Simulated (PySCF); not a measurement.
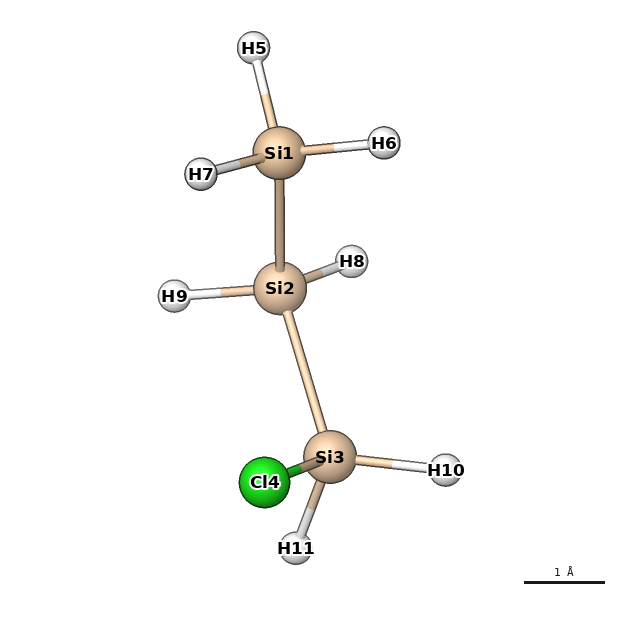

The atoms are numbered. Geometry: an end point of a reaction path computed with GFN2-xTB.

### How are the neighbours of atom 3 arranged?

Si3 has 4 neighbours (Si2 at 2.32, Cl4 at 2.04, H10 at 1.46, H11 at 1.46 Å); the arrangement is tetrahedral.

### What is the geometry at Si1?

Si1 has 4 neighbours (Si2 at 2.32, H5 at 1.47, H6 at 1.47, H7 at 1.46 Å); the arrangement is tetrahedral.

### Describe the coordination of atom 2.

Si2 has 4 neighbours (Si1 at 2.32, Si3 at 2.32, H8 at 1.47, H9 at 1.47 Å); the arrangement is tetrahedral.

### What is the dihedral angle Si1–Si2–Si3–Cl4?

40° in size, that is gauche.

Run time: the PBE0/pcSseg-1 NMR shielding run behind this (11 atoms in its input) took 22 s of wall time on one thread (processor not recorded).
